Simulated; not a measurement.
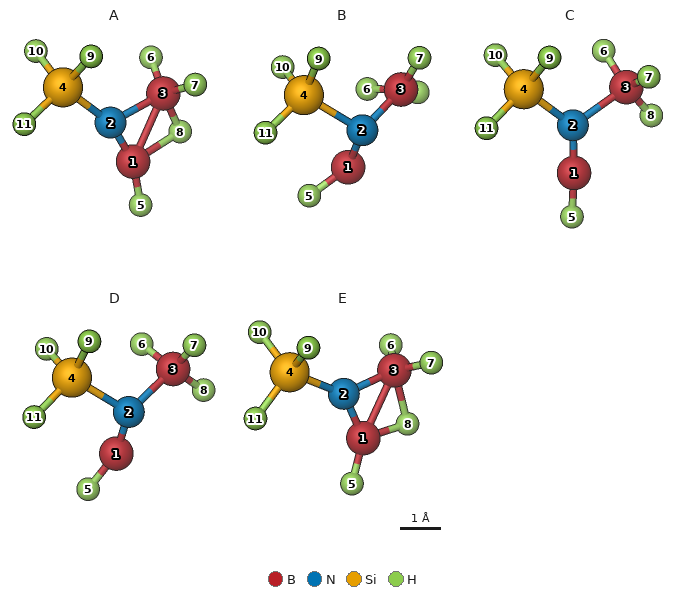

5 geometries from one relaxation of B₂SiNH₇, in shuffled order. The picture is a ball-and-stick view, seen at a tilt.

The run was meant to prepare an end point of a later path (hydrogen shift) calculation, from a guessed geometry; whether the relaxed structure still is that end point isn't judged here.

Computed with an electronic-structure code, RKS B3LYP-D4/def2-SVP. (no spin polarisation; force threshold 0.02 eV/Å; at most 50 steps)

Question: Order the frames from highest to lowest energy.

Answer: B, D, C, A, E. They are steps 0, 4, 8, 12, 23, at +609.9 kJ/mol, +172.5 kJ/mol, +107.5 kJ/mol, +32.9 kJ/mol relative to the last. The largest move after the best rigid fit is that of H8, 1.27 Å. By element the largest moves are H 1.27 Å, N 0.73 Å, B 0.55 Å, Si 0.40 Å. Some distances before and after: B1–H8 2.649 → 1.305 Å, B1–B3 2.436 → 1.890 Å, B3–H8 1.118 → 1.496 Å, B3–Si4 2.720 → 3.065 Å. New bonds form, among them: B1–H8 (2.65 → 1.30 Å). Among the angles between lasting bonds that change: N2–B3–H6 78.2° → 118.1°, N2–B3–H8 122.8° → 88.6°, H6–B3–H8 69.4° → 101.2°. Over 22 accepted moves (23 points after the start) the energy falls by 609.9 kJ/mol. The largest force component goes from 4.5 to 0.018 eV/Å. The line search rejected the trial step at point 13 of the run, counted from 0.

The B3LYP-D4/def2-SVP relaxation behind this (11 atoms in its input) took 64 s of wall time on 2 threads of AMD EPYC 7R13 (Zen 3), with a peak memory of 0.21 GiB. The command was `dft run input.yaml --threads 2 --pin off --max-ram 3072MiB --backend cpu --events-out ev --progress --plain --runs-dir out`. The host was shared, and the program was a development build.
